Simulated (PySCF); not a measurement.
# C$_{3}$H$_{9}$B: one change and its effect

System: C$_{3}$H$_{9}$B (trimethylborane).
Method of run A: GIAO PBE0/6-31G NMR shielding, non-relativistic, gas phase (PySCF 2.14.0).

The geometry comes from this level: PBE0-D3(BJ)/def2-SVP. Text and figures count atoms from 1; the logs count them from 0 in places.

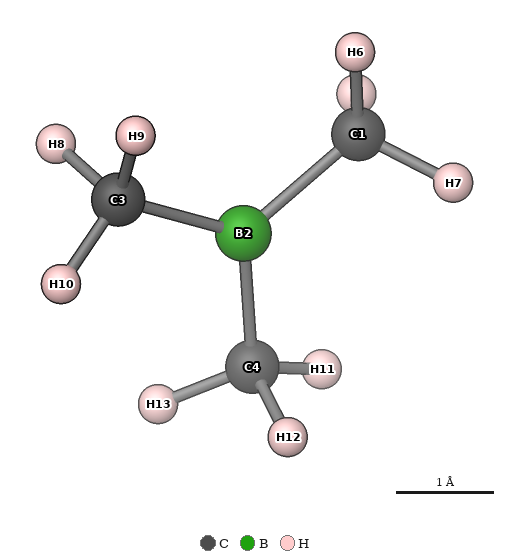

**Figure 1.** The structure (ball-and-stick view, seen at a tilt; atoms are numbered from 1 in the order of the input). Bond lengths as drawn: B–C 1.57 Å and C–H 1.10 to 1.11 Å.

## Input, run A
```
{"job": {"kind": "nmr", "xc": "PBE0", "basis": "6-31G", "pop": true}, "charge": 0, "multiplicity": 1}
C     -0.299524     1.639593    -0.171789
B      0.137190     0.128105    -0.113973
C      1.655776    -0.270751    -0.019498
C     -0.965059    -0.995598    -0.109908
H     -0.739233     1.892662     0.811922
H      0.507491     2.359347    -0.372937
H     -1.116180     1.798286    -0.896497
H      1.905470    -0.220679     1.059801
H      2.339655     0.430499    -0.521824
H      1.877610    -1.301174    -0.337014
H     -1.966865    -0.663512     0.202277
H     -1.055873    -1.325965    -1.163925
H     -0.678180    -1.893947     0.458353
```

The first line tells a small driver script what to run in PySCF; the rest is the geometry in Å.

Launched with:
```bash
OMP_NUM_THREADS=1 python <driver script> task.json out
```

Hardware: 1 CPU thread, shared host.

## Output (run A)
```
coarse grid: 9928 points
cycle   1  E = -144.3505157409  dE =  4.877e-02  |g| = 4.902e-01  |ddm| = 2.868e+00
cycle   2  E = -144.3460239695  dE =  4.492e-03  |g| = 5.022e-01  |ddm| = 9.252e-01
cycle   3  E = -144.4160474120  dE = -7.002e-02  |g| = 7.306e-03  |ddm| = 4.777e-01
cycle   4  E = -144.4160658536  dE = -1.844e-05  |g| = 8.474e-04  |ddm| = 1.182e-02
cycle   5  E = -144.4160661054  dE = -2.518e-07  |g| = 2.828e-04  |ddm| = 1.770e-03
final grid: 93184 points
cycle   6  E = -144.3813340457  dE = -8.013e-06  |g| = 6.698e-03  |ddm| = 1.581e-02
cycle   7  E = -144.3813327313  dE =  1.314e-06  |g| = 7.134e-03  |ddm| = 1.216e-02
cycle   8  E = -144.3813462840  dE = -1.355e-05  |g| = 5.157e-05  |ddm| = 6.060e-03
cycle   9  E = -144.3813462847  dE = -7.767e-10  |g| = 2.111e-05  |ddm| = 1.050e-04
converged SCF energy = -144.3813462847

GIAO shielding tensors (ppm)
atom      isotropic    diamagn.    paramagn.     s11        s22        s33       span
  0 C      182.335     250.468     -68.132    165.654    184.739    196.613     30.959
  1 B       36.627     186.127    -149.500    -14.985    -10.878    135.743    150.729
  2 C      181.112     250.403     -69.291    165.495    182.034    195.806     30.310
  3 C      182.218     250.681     -68.464    165.666    184.827    196.161     30.495
  4 H       31.704      30.002       1.701     28.309     30.021     36.780      8.471
  5 H       31.379      30.541       0.837     27.754     30.217     36.166      8.411
  6 H       31.255      30.202       1.053     27.602     30.231     35.930      8.328
  7 H       31.802      29.839       1.963     28.593     30.009     36.804      8.211
  8 H       31.212      30.314       0.897     27.537     30.025     36.073      8.536
  9 H       31.252      30.470       0.782     27.637     30.311     35.809      8.172
 10 H       31.359      30.793       0.565     27.784     30.343     35.950      8.166
 11 H       31.886      29.983       1.903     28.423     30.168     37.068      8.645
 12 H       31.288      30.665       0.622     27.709     30.223     35.931      8.223
```

The input of run B differs as follows (lines with − go, lines with + come):
```diff
-"basis": "6-31G"
+"basis": "STO-3G"
```

What does this change do to the results?

The total energy of run B is 1047.7 kcal/mol higher, which measures the change of settings and not a stability. The HOMO goes from −8.28 to −7.05 eV. The LUMO goes from 0.24 to 2.60 eV. Of all shieldings, the largest change is that of C3, by +36.3 ppm. The number of SCF iterations is the same. The basis functions go from 54 to 29.

## Output (run B)
```
coarse grid: 9928 points
cycle   1  E = -142.6981496980  dE = -3.332e-02  |g| = 2.926e-01  |ddm| = 4.002e+00
cycle   2  E = -142.7102094910  dE = -1.206e-02  |g| = 2.215e-01  |ddm| = 6.692e-01
cycle   3  E = -142.7252516441  dE = -1.504e-02  |g| = 7.249e-03  |ddm| = 2.863e-01
cycle   4  E = -142.7252671251  dE = -1.548e-05  |g| = 2.928e-03  |ddm| = 1.527e-02
cycle   5  E = -142.7252705667  dE = -3.442e-06  |g| = 1.068e-04  |ddm| = 4.676e-03
final grid: 93184 points
cycle   6  E = -142.7116548097  dE = -5.388e-06  |g| = 3.396e-03  |ddm| = 1.150e-02
cycle   7  E = -142.7116562034  dE = -1.394e-06  |g| = 2.687e-03  |ddm| = 7.719e-03
cycle   8  E = -142.7116583919  dE = -2.188e-06  |g| = 4.286e-05  |ddm| = 3.392e-03
cycle   9  E = -142.7116583925  dE = -6.744e-10  |g| = 1.325e-05  |ddm| = 8.509e-05
converged SCF energy = -142.7116583925

GIAO shielding tensors (ppm)
atom      isotropic    diamagn.    paramagn.     s11        s22        s33       span
  0 C      218.125     245.923     -27.798    206.881    222.177    225.317     18.436
  1 B       38.569     195.781    -157.212    -15.890    -12.405    144.001    159.891
  2 C      217.397     245.939     -28.541    207.448    219.329    225.415     17.966
  3 C      217.971     246.199     -28.228    207.401    219.987    226.526     19.125
  4 H       31.754      30.569       1.185     27.572     29.164     38.526     10.954
  5 H       31.288      30.596       0.692     26.855     29.727     37.281     10.426
  6 H       31.302      30.507       0.795     26.874     29.517     37.515     10.641
  7 H       31.898      30.435       1.462     27.903     29.083     38.706     10.803
  8 H       31.215      30.429       0.785     26.764     29.511     37.369     10.606
  9 H       31.212      30.734       0.478     26.792     29.725     37.119     10.327
 10 H       31.263      31.156       0.107     26.839     29.740     37.210     10.370
 11 H       31.930      30.552       1.378     27.782     29.177     38.832     11.050
 12 H       31.256      31.094       0.162     26.841     29.611     37.315     10.475
```

## The two runs side by side

| quantity | run A | run B |
| --- | --- | --- |
| outcome | converged | converged |
| total energy (hartree) | −144.381346 | −142.711658 |
| HOMO (eV) | −8.28 | −7.05 |
| LUMO (eV) | 0.24 | 2.60 |
| dipole moment (D) | 0.12 | 0.11 |
| shielding of C1 (ppm) | 182.3 | 218.1 |
| shielding of B2 (ppm) | 36.6 | 38.6 |
| shielding of C3 (ppm) | 181.1 | 217.4 |
| shielding of C4 (ppm) | 182.2 | 218.0 |
| shielding of H6 (ppm) | 31.4 | 31.3 |
| shielding of H8 (ppm) | 31.8 | 31.9 |
| shielding of H11 (ppm) | 31.4 | 31.3 |
| SCF iterations | 9 | 9 |
| basis functions | 54 | 29 |
| wall time (shared host) | 3.2 s | 1.8 s |

Hardware used for the timed runs behind this: one thread of Arm Neoverse V2. The machines were shared with other jobs.
